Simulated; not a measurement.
# Angle-resolved view of WS2 on MoS2

On which sheet do the band edges of WS2 on MoS2 lie? Spin–orbit coupling is left out of the bands unless a step names it.

Method: DFT, PBE, plane-wave PAW, default files, scalar-relativistic.

## Step 1: The starting structure

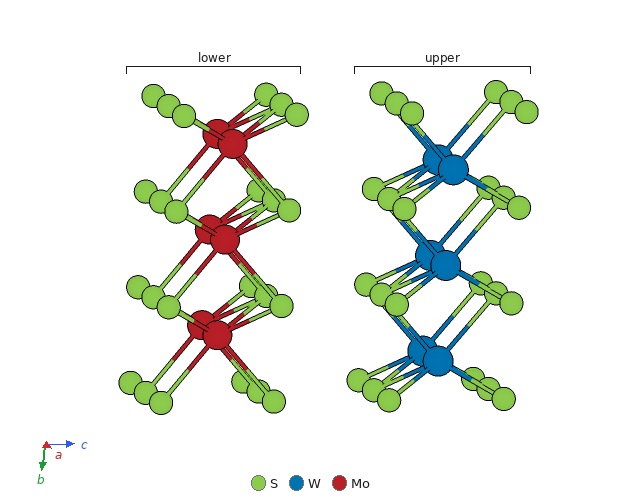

The cell as given, from the side, with the c axis across the page (sulfur green, tungsten blue, molybdenum red). 2×3×1 cells are drawn. Bonds to atoms that aren't drawn are left out. Some periodic images of atoms are drawn too.

The cell holds 6 atoms: 4 S, 1 W and 1 Mo. Its edges and angles: a = 3.159 Å, b = 3.159 Å, c = 23.362 Å, α = 90.0°, β = 90.0°, γ = 120.0°. It derives from WS2 and MoS2. How the cell was made: stack; lower: MoS2; upper: WS2; cells lower: 1; cells upper: 1; strain percent: 0.03. Regions: upper, 3 atoms (2 S and 1 W); lower, 3 atoms (2 S and 1 Mo). Vacuum lies along c.

## Step 2: Relaxation

Levels and vacuum steps follow bond lengths, so the atoms are relaxed first. A dipole correction cancels the field between unlike faces. A dispersion term is on, which sets the spacing of the sheets.

Input file input.yaml:

```yaml
crystal:
  lattice:
    - [3.159, 0.0, 0.0]
    - [-1.5795, 2.7357742506, 0.0]
    - [0.0, 0.0, 23.3615070246]
  atoms:
    - { symbol: S, position: [0.0, 0.0, 0.700361796] }
    - { symbol: W, position: [0.333333333, 0.666666666, 0.63255895] }
    - { symbol: S, position: [0.0, 0.0, 0.566365432] }
    - { symbol: S, position: [0.0, 0.0, 0.43152824] }
    - { symbol: Mo, position: [0.666666667, 0.333333333, 0.365451595] }
    - { symbol: S, position: [0.0, 0.0, 0.299638204] }
kpoints:
  mp_grid: { grid: [12, 12, 1] }
scf:
  occupations: { method: fermi_dirac, width: 0.02 }
  n_extra_bands: 8
hamiltonian:
  xc: pbe
  pseudopotentials: { kind: paw }
  dispersion: d3bj
output:
  forces: true
  write_potential: true
  volumetric_format: []
efield:
  axis: 3
  dipole_correction: true
relax:
  f_tol: 0.03
  max_steps: 45
```

Command:

```sh
dft run input.yaml --threads 4 --pin off --max-ram 12288MiB --backend cpu --events-out ev --progress --plain --runs-dir out
```

Numbers of over 12 decimals in the logs are rounded to 6 here.

Log:

```text
scf.n_extra_bands = 8 over 26 filled bands (N_el = 52.0): the run solves 34 bands
Engine: dft, aarch64-unknown-linux-gnu
Pseudopotentials: kind: paw
Pseudopotential: S, paw, valence charge 6, recommended cutoff 420 eV (normal), S.paw
Pseudopotential: W, paw, valence charge 14, recommended cutoff 420 eV (normal), W.paw
Pseudopotential: Mo, paw, valence charge 14, recommended cutoff 420 eV (normal), Mo.paw
Functional definition: PBE
  parameter kappa = 0.804
  parameter beta = 0.066725
  exchange = pbe_x(kappa = kappa, mu = beta*pi^2/3)
  correlation = pbe_c(beta = beta)
Crystal: 6 atoms, lattice volume = 201.897 Å³
Basis set: ecut = 420 eV, 3883 PW (Γ), exchange–correlation on 48×48×320 points (8 copies of the dense FFT grid, shifted against one another)
Bands: 34, of which v1, the nominal top of the filled ones, is band 26 counted from 1 (25 counted from 0)
Symmetry: 6 space group operations
Space group: P3m1 (ITA 156), of the structure as read, at distance tolerance 5.9e-5 Å
k-points: 19 of 144 (time reversal used)
Non-local potential: S, projectors of the file, l = 0: 2, l = 1: 2, l = 2: 2
Non-local potential: W, projectors of the file, l = 0: 3, l = 1: 2, l = 2: 2, l = 3: 1
Non-local potential: Mo, projectors of the file, l = 0: 3, l = 1: 2, l = 2: 2, l = 3: 1
PAW form: soft (Blöchl's): semilocal exchange-correlation on the pseudo side does not see the compensation charge
PAW one-centre angular grid: S, 110 points (default); XC on 64 Gauss nodes
PAW one-centre angular grid: W, 590 points (default); XC on 64 Gauss nodes
PAW one-centre angular grid: Mo, 590 points (default); XC on 64 Gauss nodes
Initial density: superposition of atomic densities (neutral atoms: chi_scale 0, normalization atom), corrected by the library's trained network
Initial wavefunctions: pseudopotential atomic-orbital guess
Functional: x = pbe(κ = 0.804, μ = 0.219515), c = pbe(β = 0.066725)
SCF iter   1: F=—  HF=-18956.251688 eV  |F-HF|=—  |Δ(HF+E_count)|=         —  Δρ=4.16e-3  dr2=4.11e-2  ethr=1.77e-3  p=0.004 e·Å  D=3.94e-3 V/Å  ΔV_dip=-0.09 eV  dr2_dipole=3.43e-4  V_vac-E_F(+/−)=4.88/4.97 eV  ⟨swp⟩=11.1  Hψ=3764  notcnv=0
efield: sawtooth ramp at fractional position 0.9500 (placed from the atoms, in the widest stretch of the axis that holds none; the zero of the levels goes with the place), width 0.1000; the density the first Hamiltonian is built on has a dipole p = 0.004 e·Å; the dipole correction subtracts the counter field D = 3.94e-3 V/Å, which shifts the + side's vacuum level by -0.09 eV against the − side's; the planar-averaged density in the ramp window peaks in size at 7.3e-5 e/Å³
preconditioner: auto → none  [insulator: Δε(μ)=1.113 eV  Ē_g=8.516 eV  σ=0.020 eV  W_gap=1.00  n_scr=16 (ndim 8)  ℏωp=15.7 eV  f_vac=0.461  D(μ)=0.00/eV (n_scr^D=0)  ε∞_Penn≈4.4]
SCF iter   2: F=—  HF=-18956.284765 eV  |F-HF|=—  |Δ(HF+E_count)|=   3.31e-2  Δρ=4.60e-3  dr2=2.54e-1  ethr=7.90e-5  p=0.018 e·Å  D=1.63e-2 V/Å  ΔV_dip=-0.38 eV  dr2_dipole=1.71e-2  V_vac-E_F(+/−)=4.71/5.09 eV  ⟨swp⟩=4.7  Hψ=1769  notcnv=0  defer=39
SCF iter   3: F=—  HF=-18956.263420 eV  |F-HF|=—  |Δ(HF+E_count)|=   2.13e-2  Δρ=2.35e-3  dr2=7.01e-2  ethr=7.90e-5  p=-0.011 e·Å  D=-9.99e-3 V/Å  ΔV_dip=0.23 eV  dr2_dipole=1.04e-2  V_vac-E_F(+/−)=4.85/4.62 eV  ⟨swp⟩=3.9  Hψ=1245  notcnv=0  defer=39
SCF iter   4: F=—  HF=-18956.257994 eV  |F-HF|=—  |Δ(HF+E_count)|=   5.43e-3  Δρ=1.57e-3  dr2=5.40e-3  ethr=7.90e-5  p=0.006 e·Å  D=5.06e-3 V/Å  ΔV_dip=-0.12 eV  dr2_dipole=4.78e-4  V_vac-E_F(+/−)=4.77/4.88 eV  ⟨swp⟩=2.9  Hψ=989  notcnv=0  defer=40
SCF iter   5: F=—  HF=-18956.259704 eV  |F-HF|=—  |Δ(HF+E_count)|=   1.71e-3  Δρ=7.09e-4  dr2=2.08e-3  ethr=1.04e-5  p=0.000 e·Å  D=7.48e-5 V/Å  ΔV_dip=-0.00 eV  dr2_dipole=4.82e-4  V_vac-E_F(+/−)=4.81/4.81 eV  ⟨swp⟩=2.1  Hψ=1034  notcnv=0  defer=40
SCF iter   6: F=—  HF=-18956.259917 eV  |F-HF|=—  |Δ(HF+E_count)|=   2.13e-4  Δρ=3.62e-4  dr2=3.90e-4  ethr=3.99e-6  p=0.004 e·Å  D=3.66e-3 V/Å  ΔV_dip=-0.09 eV  dr2_dipole=9.96e-5  V_vac-E_F(+/−)=4.72/4.80 eV  ⟨swp⟩=2.1  Hψ=923  notcnv=0  defer=40
SCF iter   7: F=—  HF=-18956.259990 eV  |F-HF|=—  |Δ(HF+E_count)|=   7.31e-5  Δρ=1.75e-4  dr2=5.41e-5  ethr=7.50e-7  p=0.003 e·Å  D=3.00e-3 V/Å  ΔV_dip=-0.07 eV  dr2_dipole=1.02e-5  V_vac-E_F(+/−)=4.73/4.80 eV  ⟨swp⟩=2.0  Hψ=876  notcnv=0  defer=40
SCF iter   8: F=-18956.260021 eV  HF=-18956.260024 eV  |F-HF|=3.09e-6  |Δ(HF+E_count)|=   3.42e-5  Δρ=5.04e-5  dr2=6.47e-6  ethr=4.33e-8  p=0.003 e·Å  D=2.87e-3 V/Å  ΔV_dip=-0.07 eV  dr2_dipole=1.22e-6  V_vac-E_F(+/−)=4.73/4.80 eV  ⟨swp⟩=13.9  Hψ=6039  notcnv=0
SCF 1 converged in 8 iterations: F = -18956.260021 eV  dr2 = 6.47e-6
  Residual-converged pass: ⟨swp⟩=1.0  Hψ=722  notcnv=0  max |occ|·‖R‖ = 7.1e-9 eV (tolerance 1.0e-8 eV)  dr2=6.47e-6  dr2_onsite=5.53e-8  max |Δocc| = 1.2e-20
  greatest PAW one-centre occupation: 1.000 electrons in one spin orbital (limit 2), on the W atom at site 1 (counted from 0), in its partial waves of l = 0
relax step   1: F+E_penalty+E_count = -18956.26002106 eV  Δ(F+E_penalty+E_count) = +0.000e0 eV  max|allowed force component| = 6.185e-1 eV/Å  Δτ_max = 0.0000 Å  (8 SCF iters, dr2 threshold 2.25e-5 eV, accepted)
Initial density: handed on by an earlier stage of this run
Initial wavefunctions: those handed on with the density
iter 1 solved again at ethr=6.60e-4 eV; its pass at ethr=3.10e-3 eV (dr2=3.43e-1 eV) is discarded
SCF iter   1: F=—  HF=-18956.366072 eV  |F-HF|=—  |Δ(HF+E_count)|=         —  Δρ=1.47e-2  dr2=3.40e-1  ethr=6.60e-4  p=0.003 e·Å  D=2.87e-3 V/Å  ΔV_dip=-0.07 eV  dr2_dipole=1.22e-3  V_vac-E_F(+/−)=4.77/4.84 eV  ⟨swp⟩=1.0  Hψ=3207  notcnv=0  defer=7
efield: sawtooth ramp at fractional position 0.9500 (handed on by an earlier solve), width 0.1000; the density the first Hamiltonian is built on has a dipole p = 0.003 e·Å; the dipole correction subtracts the counter field D = 2.87e-3 V/Å, which shifts the + side's vacuum level by -0.07 eV against the − side's; the planar-averaged density in the ramp window peaks in size at 4.1e-6 e/Å³
preconditioner: auto → none  [insulator: Δε(μ)=1.400 eV  Ē_g=8.484 eV  σ=0.020 eV  W_gap=1.00  n_scr=16 (ndim 8)  ℏωp=15.7 eV  f_vac=0.455  D(μ)=0.00/eV (n_scr^D=0)  ε∞_Penn≈4.4]
SCF iter   2: F=—  HF=-18956.497529 eV  |F-HF|=—  |Δ(HF+E_count)|=   1.31e-1  Δρ=9.56e-3  dr2=1.90e0  ethr=6.55e-4  p=-0.023 e·Å  D=-2.05e-2 V/Å  ΔV_dip=0.48 eV  dr2_dipole=2.75e-2  V_vac-E_F(+/−)=5.93/5.45 eV  ⟨swp⟩=4.1  Hψ=1343  notcnv=0  defer=7  recentre
[...]
SCF iter   7: F=—  HF=-18956.316651 eV  |F-HF|=—  |Δ(HF+E_count)|=   5.20e-4  Δρ=3.69e-4  dr2=2.10e-4  ethr=9.14e-6  p=0.000 e·Å  D=4.01e-6 V/Å  ΔV_dip=-0.00 eV  dr2_dipole=3.54e-7  V_vac-E_F(+/−)=4.86/4.86 eV  ⟨swp⟩=2.5  Hψ=971  notcnv=0  defer=35
SCF iter   8: F=—  HF=-18956.316654 eV  |F-HF|=—  |Δ(HF+E_count)|=   3.06e-6  Δρ=1.95e-4  dr2=6.08e-5  ethr=4.04e-7  p=0.001 e·Å  D=5.73e-4 V/Å  ΔV_dip=-0.01 eV  dr2_dipole=7.91e-8  V_vac-E_F(+/−)=4.85/4.86 eV  ⟨swp⟩=2.3  Hψ=1013  notcnv=0  defer=32
SCF iter   9: F=—  HF=-18956.316656 eV  |F-HF|=—  |Δ(HF+E_count)|=   1.10e-6  Δρ=1.17e-4  dr2=4.48e-5  ethr=4.60e-8  p=0.001 e·Å  D=6.59e-4 V/Å  ΔV_dip=-0.02 eV  dr2_dipole=2.10e-10  V_vac-E_F(+/−)=4.85/4.86 eV  ⟨swp⟩=14.1  Hψ=6694  notcnv=0
SCF iter  10: F=-18956.316650 eV  HF=-18956.316650 eV  |F-HF|=3.12e-7  |Δ(HF+E_count)|=   5.39e-6  Δρ=4.10e-5  dr2=1.64e-6  ethr=4.60e-8  p=0.001 e·Å  D=7.07e-4 V/Å  ΔV_dip=-0.02 eV  dr2_dipole=1.84e-8  V_vac-E_F(+/−)=4.85/4.86 eV  ⟨swp⟩=11.8  Hψ=5874  notcnv=0
SCF 2 converged in 10 iterations: F = -18956.316650 eV  dr2 = 1.64e-6
relax step   2: F+E_penalty+E_count = -18956.31664986 eV  Δ(F+E_penalty+E_count) = -5.663e-2 eV  max|allowed force component| = 1.034e-1 eV/Å  Δτ_max = 0.1916 Å  (10 SCF iters, dr2 threshold 2.39e-5 eV, accepted)
SCF iter   1: F=—  HF=-18956.320061 eV  |F-HF|=—  |Δ(HF+E_count)|=         —  Δρ=2.85e-3  dr2=1.21e-2  ethr=2.35e-4  p=0.001 e·Å  D=7.07e-4 V/Å  ΔV_dip=-0.02 eV  dr2_dipole=3.53e-7  V_vac-E_F(+/−)=4.86/4.88 eV  ⟨swp⟩=4.4  Hψ=1605  notcnv=0  defer=32
efield: sawtooth ramp at fractional position 0.9500 (handed on by an earlier solve), width 0.1000; the density the first Hamiltonian is built on has a dipole p = 0.001 e·Å; the dipole correction subtracts the counter field D = 7.07e-4 V/Å, which shifts the + side's vacuum level by -0.02 eV against the − side's; the planar-averaged density in the ramp window peaks in size at 3.8e-6 e/Å³
preconditioner: auto → none  [insulator: Δε(μ)=1.387 eV  Ē_g=8.459 eV  σ=0.020 eV  W_gap=1.00  n_scr=16 (ndim 8)  ℏωp=15.7 eV  f_vac=0.452  D(μ)=0.00/eV (n_scr^D=0)  ε∞_Penn≈4.4]
SCF iter   2: F=—  HF=-18956.323427 eV  |F-HF|=—  |Δ(HF+E_count)|=   3.37e-3  Δρ=1.65e-3  dr2=6.28e-2  ethr=2.32e-5  p=0.000 e·Å  D=3.09e-4 V/Å  ΔV_dip=-0.01 eV  dr2_dipole=1.20e-6  V_vac-E_F(+/−)=5.01/5.02 eV  ⟨swp⟩=3.3  Hψ=1281  notcnv=0  defer=33
SCF iter   3: F=—  HF=-18956.323470 eV  |F-HF|=—  |Δ(HF+E_count)|=   4.31e-5  Δρ=2.06e-3  dr2=6.46e-2  ethr=2.32e-5  p=0.001 e·Å  D=5.82e-4 V/Å  ΔV_dip=-0.01 eV  dr2_dipole=5.08e-5  V_vac-E_F(+/−)=4.76/4.78 eV  ⟨swp⟩=4.7  Hψ=1550  notcnv=0  defer=33
SCF iter   4: F=—  HF=-18956.318752 eV  |F-HF|=—  |Δ(HF+E_count)|=   4.72e-3  Δρ=1.18e-3  dr2=1.11e-2  ethr=2.32e-5  p=0.003 e·Å  D=2.70e-3 V/Å  ΔV_dip=-0.06 eV  dr2_dipole=2.11e-4  V_vac-E_F(+/−)=4.79/4.86 eV  ⟨swp⟩=2.7  Hψ=915  notcnv=0  defer=33
SCF iter   5: F=—  HF=-18956.317837 eV  |F-HF|=—  |Δ(HF+E_count)|=   9.16e-4  Δρ=4.41e-4  dr2=8.76e-4  ethr=2.14e-5  p=-0.001 e·Å  D=-1.13e-3 V/Å  ΔV_dip=0.03 eV  dr2_dipole=2.58e-4  V_vac-E_F(+/−)=4.88/4.86 eV  ⟨swp⟩=2.3  Hψ=861  notcnv=0  defer=33
SCF iter   6: F=—  HF=-18956.317774 eV  |F-HF|=—  |Δ(HF+E_count)|=   6.31e-5  Δρ=1.97e-4  dr2=8.78e-5  ethr=1.68e-6  p=0.001 e·Å  D=1.31e-3 V/Å  ΔV_dip=-0.03 eV  dr2_dipole=1.93e-5  V_vac-E_F(+/−)=4.86/4.89 eV  ⟨swp⟩=2.0  Hψ=784  notcnv=0  defer=33
SCF iter   7: F=—  HF=-18956.317662 eV  |F-HF|=—  |Δ(HF+E_count)|=   1.12e-4  Δρ=7.76e-5  dr2=6.81e-6  ethr=1.69e-7  p=0.001 e·Å  D=8.15e-4 V/Å  ΔV_dip=-0.02 eV  dr2_dipole=1.03e-8  V_vac-E_F(+/−)=4.86/4.88 eV  ⟨swp⟩=2.1  Hψ=902  notcnv=0  defer=33
SCF iter   8: F=—  HF=-18956.317662 eV  |F-HF|=—  |Δ(HF+E_count)|=   4.17e-8  Δρ=2.66e-5  dr2=2.12e-6  ethr=1.31e-8  p=0.001 e·Å  D=8.95e-4 V/Å  ΔV_dip=-0.02 eV  dr2_dipole=1.85e-7  V_vac-E_F(+/−)=4.86/4.88 eV  ⟨swp⟩=2.2  Hψ=980  notcnv=0  defer=33
SCF iter   9: F=—  HF=-18956.317662 eV  |F-HF|=—  |Δ(HF+E_count)|=   2.53e-8  Δρ=1.93e-5  dr2=1.83e-6  ethr=4.08e-9  p=0.001 e·Å  D=8.51e-4 V/Å  ΔV_dip=-0.02 eV  dr2_dipole=7.25e-9  V_vac-E_F(+/−)=4.86/4.88 eV  ⟨swp⟩=2.0  Hψ=848  notcnv=0  defer=33
SCF iter  10: F=-18956.317662 eV  HF=-18956.317662 eV  |F-HF|=1.04e-8  |Δ(HF+E_count)|=   2.33e-7  Δρ=6.90e-6  dr2=4.52e-8  ethr=1.92e-10  p=0.001 e·Å  D=8.39e-4 V/Å  ΔV_dip=-0.02 eV  dr2_dipole=1.29e-12  V_vac-E_F(+/−)=4.86/4.88 eV  ⟨swp⟩=10.4  Hψ=5176  notcnv=0
SCF 3 converged in 10 iterations: F = -18956.317662 eV  dr2 = 4.52e-8
relax step   3: F+E_penalty+E_count = -18956.31766167 eV  Δ(F+E_penalty+E_count) = -1.012e-3 eV  max|allowed force component| = 2.422e-2 eV/Å  Δτ_max = 0.0358 Å  (10 SCF iters, accepted)
NSCF: frozen V_eff on 19 k-points
the band table was solved once a step of the walk had ended and its energy, with any forces and stress, was formed, with the checks that follow a solve (3504 applications of the Hamiltonian). They found nothing against the state; the energy, forces and stress were not computed again (output.eigenvalues in the input reference)
SCF converged after 10 iterations
Free energy (F): -18956.317662 eV
Harris-Foulkes:  -18956.317662 eV  (|F-HF|=1.04e-8)
Internal energy: -18956.317662 eV  (E = F + TS)
E sigma→0 (E₀):  -18956.317662 eV
Fermi energy:    3.843155 eV
Dipole field:    D = 0.000841 V/Å  (p = 0.000938 e·Å, saw-weighted, corrected)
Work function:   Φ+ = 4.8631 eV   Φ− = 4.8827 eV
Levels:          The Fermi level and band energies are counted from a zero that moves with the ramp; work functions are not
--- Per-component energies (eV) ---
  E_band       = -745.181808
  E_kinetic    = 1322.892897
  E_local      = -29243.403789  (includes V_loc(G=0)·N_el)
  E_nonlocal   = 256.516717
  E_hartree    = 14013.764022
  E_xc         = -840.841412
  E_vxc        = -820.235011  (∫ρ·V_xc dr)
  E_paw        = -14164.692924  (= ΣΔE_a)
  E_vpaw       = -288.471389  (= ΣTr[D̂ρ^β])
  E_aug_tail   = -0.000024  (compensation charges beyond the density's cutoff)
  E_efield     = 0.000000  (sawtooth field / dipole correction)
  E_vefield    = 0.000700  (∫n·V_field dr)
  E_ewald      = 9701.568569
  E_disp       = -2.121720  (pairwise vdW)
  E_smearing   = -0.000000  (= −TS)
  E_closure    = -0.000000  (closes the sum)
  Σ components = -18956.317662   (vs F -18956.317662, Δ=0.00e0)
--- Forces (eV/Å), atoms counted from 1 ---
  atom   1  S      0.00000000    -0.00000000    -0.01963128
  atom   2  W     -0.00000000     0.00000000     0.01250188
  atom   3  S      0.00000000    -0.00000000     0.00398990
  atom   4  S      0.00000000     0.00000000     0.02307270
  atom   5  Mo    -0.00000000     0.00000000     0.00435476
  atom   6  S      0.00000000     0.00000000    -0.02421054
  max |Σ_I F_I| component: 7.74e-5 eV/Å
--- Band table (eV; the first three rows and the last of 19) ---
  k-point 0: bands = [... 22 lower, 1.4487, 1.4487, 2.6228, 3.1533, 5.6189, 5.6189, 5.8593, 5.8593, ... 4 higher]
  k-point 1: bands = [... 22 lower, 1.4854, 1.7766, 2.5975, 3.0682, 5.4790, 5.5648, 5.7430, 5.8007, ... 4 higher]
  k-point 2: bands = [... 22 lower, 1.4393, 1.8476, 2.4216, 2.7292, 5.0669, 5.3576, 5.4693, 5.5381, ... 4 higher]
  k-point 18: bands = [... 22 lower, 0.4075, 0.8069, 2.7899, 3.0159, 4.5453, 4.9385, 5.8298, 6.2863, ... 4 higher]
--- Relaxed structure (3 steps of the walk, 3 accepted, 0 SCFs on fresh bases) ---
  F+E_penalty+E_count = -18956.31766167 eV   max|allowed force component| = 2.422e-2 eV/Å
  atoms:
    - { symbol: S, position: [-2.343269140005731e-18, -1.8503717059853016e-17, 0.708924] }
    - { symbol: W, position: [0.333333, 0.666667, 0.641414] }
    - { symbol: S, position: [-2.0927138217303736e-18, -1.8503717059853013e-17, 0.574012] }
    - { symbol: S, position: [2.0327477242065543e-18, -1.8503717059853016e-17, 0.424101] }
    - { symbol: Mo, position: [0.666667, 0.333333, 0.357206] }
    - { symbol: S, position: [2.5700363755881697e-18, -1.8503717059853016e-17, 0.290247] }
```

It took 11 s on 4 threads of Arm Neoverse V2, shared host; peak memory 0.54 GiB; 40 s of CPU time.

The steps of the relaxation:

```
step  energy less that of the first step (eV)  largest force component (eV/Å)
   1                                   0.0000                          0.6185
   2                                  -0.0566                          0.1034
   3                                  -0.0576                          0.0242
```

The run keeps the 6 symmetry operations that it works with, so distortions that break them were not tested.

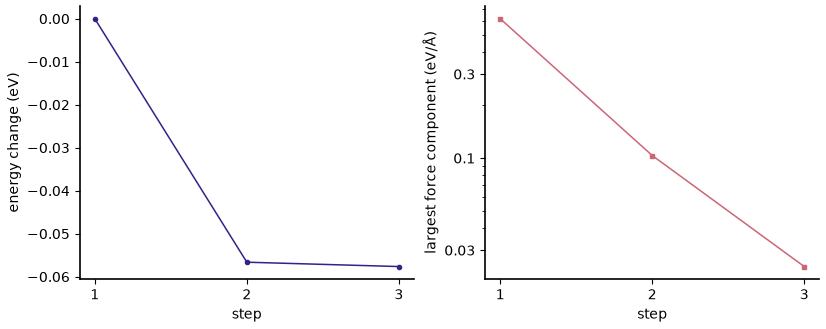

Energy and largest force along the relaxation.

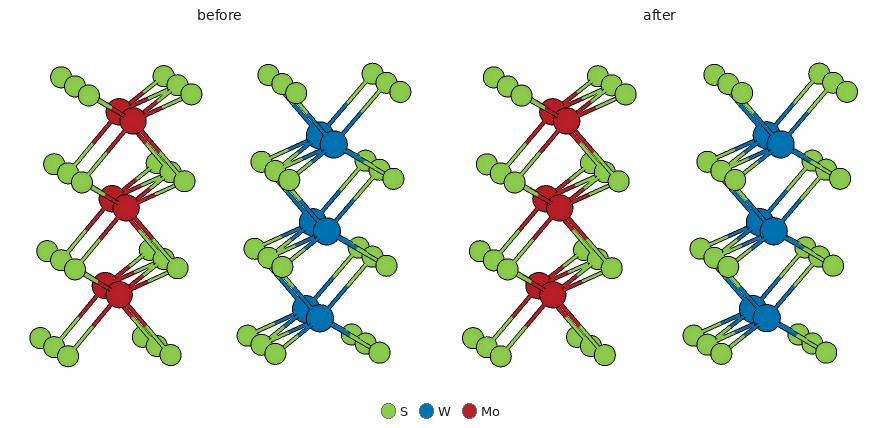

Before and after, at one scale. Bonds to atoms that aren't drawn are left out.

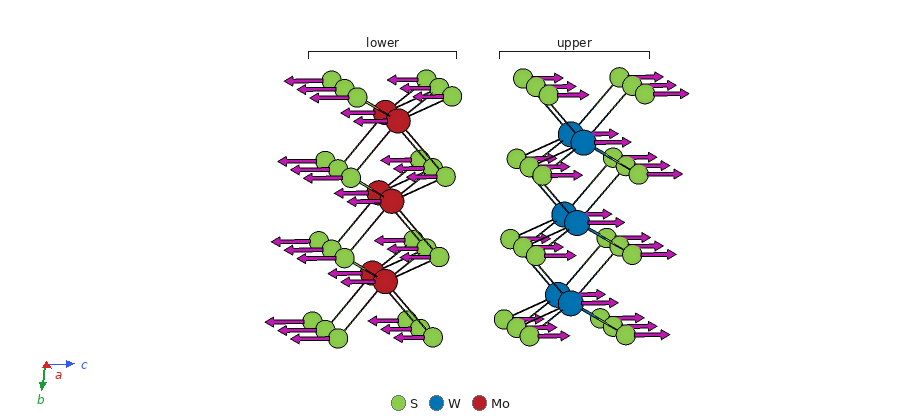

Displacements in the relaxation, exaggerated; the longest in the cell stands for 0.22 Å. Bonds to atoms that aren't drawn are left out. 2×3×1 cells are drawn. Some periodic images of atoms are drawn too.

The atoms that moved most (Å):

```
atom     dx     dy      dz  length
  S6  0.000  0.000  -0.219   0.219
  W2  0.000  0.000   0.207   0.207
  S1  0.000  0.000   0.200   0.200
 Mo5  0.000  0.000  -0.193   0.193
  S3  0.000  0.000   0.179   0.179
  S4  0.000  0.000  -0.174   0.174
```

Final coordinates:

```cif
data_structure
_symmetry_space_group_name_H-M 'P 1'
_symmetry_Int_Tables_number 1
_cell_length_a 3.1590
_cell_length_b 3.1590
_cell_length_c 23.3615
_cell_angle_alpha 90.000
_cell_angle_beta 90.000
_cell_angle_gamma 120.000
_cell_volume 201.90
loop_
_atom_site_label
_atom_site_type_symbol
_atom_site_fract_x
_atom_site_fract_y
_atom_site_fract_z
_atom_site_occupancy
S1 S 0.00000 0.00000 0.70892 1
W2 W 0.33333 0.66667 0.64141 1
S3 S 0.00000 0.00000 0.57401 1
S4 S 0.00000 0.00000 0.42410 1
Mo5 Mo 0.66667 0.33333 0.35721 1
S6 S 0.00000 0.00000 0.29025 1
```

This step gave:

```
free energy                                                         : -18956.3177 eV
Fermi energy                                                        : 3.843 eV
symmetry operations                                                 : 6
gap on the k-mesh                                                   : 1.392 eV
ionisation potential, upper face                                    : 5.553 eV
upper vacuum level less the lowest empty level (Kohn–Sham affinity) : 4.161 eV
ionisation potential, lower face                                    : 5.573 eV
```

The relaxation ends 9.6 meV an atom lower, with a largest force component of 0.024 eV/Å.

(Continued in part 2 of 3.)

[Logs are printed without paths, hosts, clocks, repeated set-up lines and the standing remarks that a program may print on its own settings, such as how far it seeks lower states.]

[Hosts, paths, dates, database ids (printed as entryN), source tags and the programs' standing remarks are cut or masked in the printed files.]

[Maps of the electrostatic potential energy from the program leave out the sawtooth potential of an applied field or a dipole correction, so their vacuum need not be flat; work functions include it.]
